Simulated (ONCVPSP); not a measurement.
# Germanium: generating and testing an ONCV potential

Aim: build the potential from the settings below, then test how well it stands in for the atom: other configurations, scattering, ghost states and the plane-wave cutoff that it needs.

Program: ONCVPSP 4.0.1.1 (patched build). Reference atom: PBE, scalar-relativistic, spherical and spin-unpolarised. All values are calculated.

### Step 1. The atom and the settings

The settings as typed:

```json
{
 "element": "germanium (Ge, Z = 32)",
 "type": "optimised norm-conserving Vanderbilt (ONCV)",
 "frozen core": "[Ne]",
 "valence charge": "22",
 "reference configuration": "3s2 3p6 3d10 4s2 4p1.5 (charge +0.5)",
 "partial waves": "3s+4s: rc 0.95 bohr, ncon 5, nbas 9, qcut 13.6 1/bohr, 2 projectors; 3p+4p: rc 1.25 bohr, ncon 3, nbas 7, qcut 9.2 1/bohr, 2 projectors; 3d: rc 1.10 bohr, ncon 4, nbas 9, qcut 17.4 1/bohr, 2 projectors, debl 2.9 Ha",
 "local potential": "polynomial inside 0.70 bohr (lpopt 4, dvloc0 0 Ha)",
 "core correction": "not asked for"
}
```

The nodes and maxima of the atom's own shells, from an earlier all-electron run, set the scale for the radii.

All-electron outer shells of the reference configuration (PBE, scalar-relativistic, ld1.x):

```csv
shell,level (eV),outermost node (bohr),outermost maximum (bohr)
2s,-1376.03,0.06,0.18
2p,-1202.96,–,0.14
3s,-172.73,0.26,0.54
3p,-119.86,0.23,0.54
3d,-33.54,–,0.50
4s,-15.60,0.77,1.73
4p,-7.38,0.82,2.14
```

### Step 2. Generating the potential

Input file Ge.dat:

```
# ATOM AND REFERENCE CONFIGURATION
# atsym  z   nc   nv     iexc    psfile
  Ge 32.00    3    5        4      upf
#
#   n    l    f
    1    0    2.00
    2    0    2.00
    2    1    6.00
    3    0    2.00
    3    1    6.00
    3    2   10.00
    4    0    2.00
    4    1    1.50
#
# PSEUDOPOTENTIAL AND OPTIMIZATION
# lmax
    2
#
#   l,   rc,      ep,       ncon, nbas, qcut
    0    0.95    0.00    5    9   13.60
    1    1.25    0.00    3    7    9.20
    2    1.10    0.00    4    9   17.40
#
# LOCAL POTENTIAL
# lloc, lpopt,  rc(5),   dvloc0
    4    4    0.70    0.00
#
# VANDERBILT-KLEINMAN-BYLANDER PROJECTORs
# l, nproj, debl
    0    2    1.40
    1    2    1.80
    2    2    2.90
#
# MODEL CORE CHARGE
# icmod, fcfact, rcfact
    0    0.00    0.00
#
# LOG DERIVATIVE ANALYSIS
# epsh1, epsh2, depsh
   -8.00    5.00    0.04
#
# OUTPUT GRID
# rlmax, drl
    6.00    0.01
#
# TEST CONFIGURATIONS
# ncnf
    4
# nvcnf
#   n    l    f
    5
    3    0    2.00
    3    1    6.00
    3    2   10.00
    4    0    2.00
    4    1    2.00
#
    5
    3    0    2.00
    3    1    6.00
    3    2   10.00
    4    0    2.00
    4    1    1.00
#
    5
    3    0    2.00
    3    1    6.00
    3    2   10.00
    4    0    2.00
    4    1    0.00
#
    5
    3    0    2.00
    3    1    6.00
    3    2   10.00
    4    0    0.00
    4    1    0.00
#
```

Run with:

```sh
$ oncvpsp.x < Ge.dat > Ge.out
```

Output in Ge.out (without the consistency checks and plot data):

```text
ONCVPSP  (Optimized Norm-Conservinng Vanderbilt PSeudopotential)
scalar-relativistic version 4.0.1.1, modified

#   n    l    f        energy (Ha)
    1    0    2.00    -4.0297253E+02
    2    0    2.00    -5.0568342E+01
    2    1    6.00    -4.4207793E+01
    3    0    2.00    -6.3476158E+00
    3    1    6.00    -4.4046814E+00
    3    2   10.00    -1.2326351E+00
    4    0    2.00    -5.7328375E-01
    4    1    1.50    -2.7134665E-01

Reference configufation results
  iterations    24
  all-electron total energy (Ha)   -2.09873018D+03

Begin loop to  construct optimized pseudo wave functions
and semi-local pseudopoentials for all angular momenta

Calculating optimized projector #   1

 for l=   0

    Fraction of norm inside rc  0.910594
    Optimizing pswf for qcut=  13.62 a_B^-1,  ecut=  92.74 Ha
    Residual kinetic energy error=  2.51D-05 Ha

    Energy error per electron        Cutoff
         Ha          eV             Ha
         0.01000     0.27211       59.92
         0.00100     0.02721       74.33
         0.00010     0.00272       85.11
         0.00001     0.00027      161.90

Calculating optimized projector #   2

 for l=   0

    Fraction of norm inside rc  0.042856
    Optimizing pswf for qcut=  13.62 a_B^-1,  ecut=  92.74 Ha
    Residual kinetic energy error=  7.48D-06 Ha

    Energy error per electron        Cutoff
         Ha          eV             Ha
         0.01000     0.27211       46.28
         0.00100     0.02721       65.57
         0.00010     0.00272       79.47
         0.00001     0.00027       91.52

Calculating optimized projector #   1

 for l=   1

    Fraction of norm inside rc  0.972951
    Optimizing pswf for qcut=   9.21 a_B^-1,  ecut=  42.40 Ha
    Residual kinetic energy error=  1.49D-04 Ha

    Energy error per electron        Cutoff
         Ha          eV             Ha
         0.01000     0.27211       32.13
         0.00100     0.02721       37.73
         0.00010     0.00272       50.38
         0.00001     0.00027      149.89

Calculating optimized projector #   2

 for l=   1

    Fraction of norm inside rc  0.048379
    Optimizing pswf for qcut=   9.21 a_B^-1,  ecut=  42.40 Ha
    Residual kinetic energy error=  6.36D-05 Ha

    Energy error per electron        Cutoff
         Ha          eV             Ha
         0.01000     0.27211       26.41
         0.00100     0.02721       34.60
         0.00010     0.00272       41.26
         0.00001     0.00027       82.99

   Wellstate for l =  2  n =  5
     eigenvalue =   1.6674
     asymptotic potential =   2.1674
     half-point radius =  3.4104

Calculating optimized projector #   1

 for l=   2

    Fraction of norm inside rc  0.847421
    Optimizing pswf for qcut=  17.39 a_B^-1,  ecut= 151.24 Ha
    Residual kinetic energy error=  1.37D-08 Ha

    Energy error per electron        Cutoff
         Ha          eV             Ha
         0.01000     0.27211       87.85
         0.00100     0.02721      104.11
         0.00010     0.00272      117.46
         0.00001     0.00027      129.00

Calculating optimized projector #   2

 for l=   2

    Fraction of norm inside rc  0.042705
    Optimizing pswf for qcut=  17.39 a_B^-1,  ecut= 151.24 Ha
    Residual kinetic energy error=  1.42D-08 Ha

    Energy error per electron        Cutoff
         Ha          eV             Ha
         0.01000     0.27211       74.85
         0.00100     0.02721       95.26
         0.00010     0.00272      111.96
         0.00001     0.00027      125.27

Construct Vanderbilt / Kleinmman-Bylander projectors

B matrix Hermiticity error, ll=   0
   1   2    1.0588E-03

  Orthonormal projector coefficients  2.3745E+01  2.9535E+00

B matrix Hermiticity error, ll=   1
   1   2    4.9505E-04

  Orthonormal projector coefficients  6.5447E+01 -1.6865E+00

B matrix Hermiticity error, ll=   2
   1   2   -3.5189E-04

  Orthonormal projector coefficients -1.6050E+01 -3.7607E+00

Pseudoatom total energy -286.823927

Diagnostic tests using Vanderbilt-Kleinman-Bylander pseudopotentials
  1 or more projectors used as specified by nproj input data

   l    rcore       rmatch      e in        delta e   norm test  slope test

   0   0.9534557   0.9824047  -6.3476158   0.0000227   1.0002957   1.0002940
   0   0.9534557   0.9824047  -0.5732837   0.0000271   1.0001112   1.0000858

   1   1.2554737   1.2935926  -4.4046814  -0.0000568   1.0000850   1.0000626
   1   1.2554737   1.2935926  -0.2713466   0.0000055   1.0000298   1.0000466

   2   1.1006571   1.1340755  -1.2326351  -0.0000153   1.0001982   1.0002229
   2   1.1006571   1.1340755   1.6673649   0.0000532   1.0003805   1.0003805

 Testing for bound ghosts
   n   l    E NL Schr. Eq   E Basis Diag.   E Cutoff

   1   0       -6.347593       -6.347583    385.02
   2   0       -0.573257       -0.297933    385.02

   2   1       -4.404738       -4.404656    142.55
   3   1       -0.271341       -0.131651    142.55

   3   2       -1.232650       -1.231591    366.30

 Testing for highly-localized positive-energy ghosts
       l    <radius>/rc     E Basis Diag.   E Cutoff

       1        0.792408       98.446256    142.55  WARNING - GHOST(+)

Test configuration 0

   n   l     f        eae           eps        diff
   1   0  2.0000 -402.97252862
   2   0  2.0000  -50.56834206
   2   1  6.0000  -44.20779277
   3   0  2.0000   -6.34761581   -6.34759309    2.27D-05
   3   1  6.0000   -4.40468137   -4.40473816   -5.68D-05
   3   2 10.0000   -1.23263510   -1.23265040   -1.53D-05
   4   0  2.0000   -0.57328375   -0.57325666    2.71D-05
   4   1  1.5000   -0.27134665   -0.27134110    5.55D-06

    Total energies and differences
      AE_ref= -2.09873018D+03  AE_tst= -2.09873018D+03  dif=  0.00D+00
      PS_ref= -2.86823927D+02  PS_tst= -2.86823927D+02  dif= -1.14D-13
      PSP excitation error=  1.14D-13

Test configuration 1

   n   l     f        eae           eps        diff
   1   0  2.0000 -402.81570560
   2   0  2.0000  -50.41248757
   2   1  6.0000  -44.05181077
   3   0  2.0000   -6.19192659   -6.19191124    1.53D-05
   3   1  6.0000   -4.24897334   -4.24903354   -6.02D-05
   3   2 10.0000   -1.07715362   -1.07715087    2.75D-06
   4   0  2.0000   -0.43112376   -0.43109712    2.66D-05
   4   1  2.0000   -0.14315416   -0.14314957    4.59D-06

    Total energies and differences
      AE_ref= -2.09873018D+03  AE_tst= -2.09883316D+03  dif= -1.03D-01
      PS_ref= -2.86823927D+02  PS_tst= -2.86926910D+02  dif= -1.03D-01
      PSP excitation error=  1.08D-05

Test configuration 2

   n   l     f        eae           eps        diff
   1   0  2.0000 -403.15060002
   2   0  2.0000  -50.74465659
   2   1  6.0000  -44.38432619
   3   0  2.0000   -6.52362329   -6.52358961    3.37D-05
   3   1  6.0000   -4.58069972   -4.58074962   -4.99D-05
   3   2 10.0000   -1.40818962   -1.40823625   -4.66D-05
   4   0  2.0000   -0.72980429   -0.72977642    2.79D-05
   4   1  1.0000   -0.41315242   -0.41314458    7.83D-06

    Total energies and differences
      AE_ref= -2.09873018D+03  AE_tst= -2.09855959D+03  dif=  1.71D-01
      PS_ref= -2.86823927D+02  PS_tst= -2.86653310D+02  dif=  1.71D-01
      PSP excitation error= -1.88D-05

Test configuration 3

   n   l     f        eae           eps        diff
   1   0  2.0000 -403.55957955
   2   0  2.0000  -51.14734444
   2   1  6.0000  -44.78776752
   3   0  2.0000   -6.92516083   -6.92507534    8.55D-05
   3   1  6.0000   -4.98220147   -4.98220687   -5.40D-06
   3   2 10.0000   -1.80786425   -1.80800356   -1.39D-04
   4   0  2.0000   -1.07491036   -1.07487196    3.84D-05

    Total energies and differences
      AE_ref= -2.09873018D+03  AE_tst= -2.09799220D+03  dif=  7.38D-01
      PS_ref= -2.86823927D+02  PS_tst= -2.86085863D+02  dif=  7.38D-01
      PSP excitation error= -8.27D-05

Test configuration 4

   n   l     f        eae           eps        diff
   1   0  2.0000 -404.66308249
   2   0  2.0000  -52.22180834
   2   1  6.0000  -45.86470093
   3   0  2.0000   -7.99844259   -7.99904003   -5.97D-04
   3   1  6.0000   -6.05406464   -6.05482769   -7.63D-04
   3   2 10.0000   -2.86775934   -2.86919929   -1.44D-03

    Total energies and differences
      AE_ref= -2.09873018D+03  AE_tst= -2.09501060D+03  dif=  3.72D+00
      PS_ref= -2.86823927D+02  PS_tst= -2.83103929D+02  dif=  3.72D+00
      PSP excitation error= -4.10D-04
```

It took 6.1 s on 1 thread of Neoverse-N1, shared host.

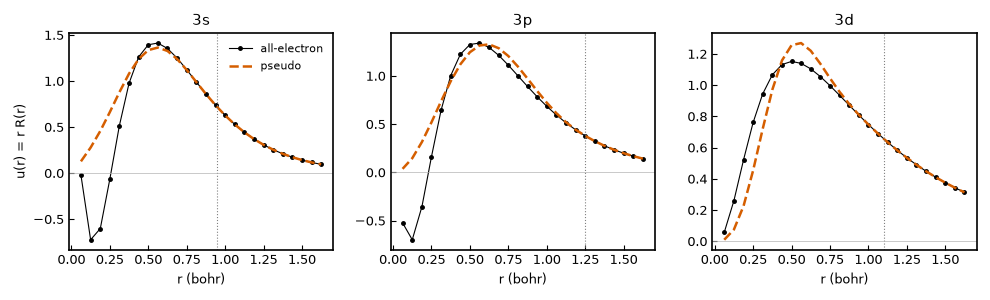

Bound waves of the atom and their pseudo partners (3s, 3p, 3d), with the matching radii dotted. The curves join 26 sampled radii, too few to resolve the innermost nodes.

### Step 3. Transferability, from the output's test configurations

Energies count from the reference configuration 3s2 3p6 3d10 4s2 4p1.5; the error is all-electron less pseudo.

| valence configuration | charge | ΔE all-electron (eV) | error AE − PS (meV) |
| --- | --- | --- | --- |
| 3s2 3p6 3d10 4s2 4p2 | 0 | -2.802 | +0.3 |
| 3s2 3p6 3d10 4s2 4p1 | +1 | 4.642 | -0.5 |
| 3s2 3p6 3d10 4s2 4p0 | +2 | 20.081 | -2.3 |
| 3s2 3p6 3d10 4s0 4p0 | +4 | 101.215 | -11 |

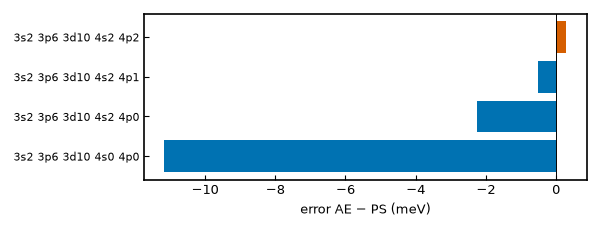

Error of the potential in each test configuration.

### Step 4. Scattering by logarithmic derivatives

Taken from the files of the generation run. The phase is arctan(r·R′/R) of the radial function R, unwrapped, with energies in Ha. A pole is an energy at which the radial function vanishes at the test radius. The pseudo phase is shifted by a multiple of π to meet the all-electron one at the reference energy. Levels narrower than the energy grid can be missing from the poles. The last column is the largest difference on the grid between −0.5 and +0.5 Ha.

| channel | radius (bohr) | reference (Ha) | poles AE | poles PS | window around the reference with phases within 0.05 rad (Ha) | largest difference near zero (rad) |
| --- | --- | --- | --- | --- | --- | --- |
| s | 0.96 | -0.57 | -4.67 | -4.67 | the whole range | 0.000 |
| p | 1.27 | -0.27 | -4.05 | -4.04 | the whole range | 0.001 |
| d | 1.11 | -1.23 | -0.23 | -0.23 | the whole range | 0.000 |

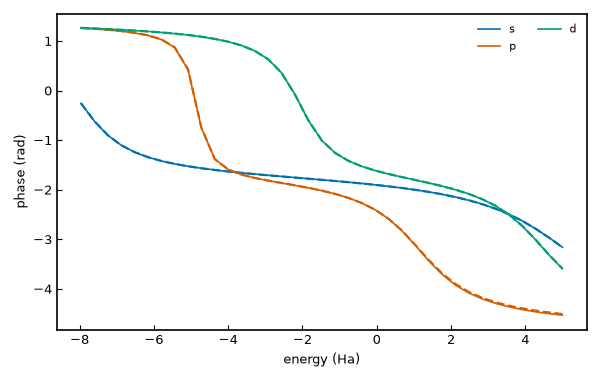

Phases by channel: all-electron solid, pseudo dashed.

### Step 5. Plane-wave cutoff and ghosts

Read off the output, the cutoffs (Ha) at which the residual kinetic energy of the hardest occupied pseudo-wave falls to 1 and 0.1 mHa per electron: 104 Ha and 117 Ha.

The program's own ghost test: no bound ghost flagged; GHOST(+) flagged for p at 2678.9 eV.

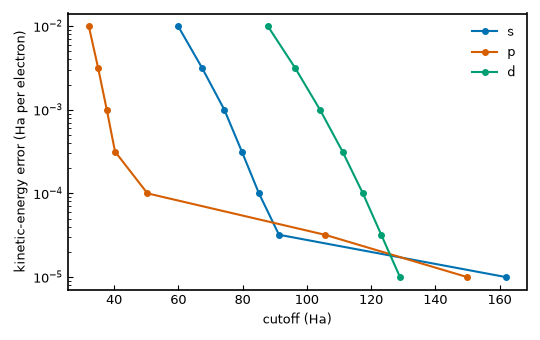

Convergence profile of the first projector's wave in each channel.

### Step 6. Outcome

```
                                                quantity                              value
  cutoffs for 1 and 0.1 mHa per electron, occupied waves                  104 Ha and 117 Ha
                                            bound ghosts                         none found
                                          GHOST(+) flags                       p at 2679 eV
                            largest test error (AE − PS)  -11 meV, for 3s2 3p6 3d10 4s0 4p0
largest phase difference near zero energy, channels read                          0.001 rad
```

**Reading.** The worst unpolarised test, 3s2 3p6 3d10 4s0 4p0, is off by 11 meV on 101.2 eV; by total energies transferability rates as good. The potential is very hard: the looser tolerance needs 104 Ha. At the looser tolerance the 3d wave is the slowest; 3s needs 74 Ha. The program's ghost test flags no bound state. Near zero energy the phases of the channels with partial waves agree within 0.001 rad. The program also flags highly localised states, GHOST(+) (p). All of this concerns the isolated atom, not yet a solid.
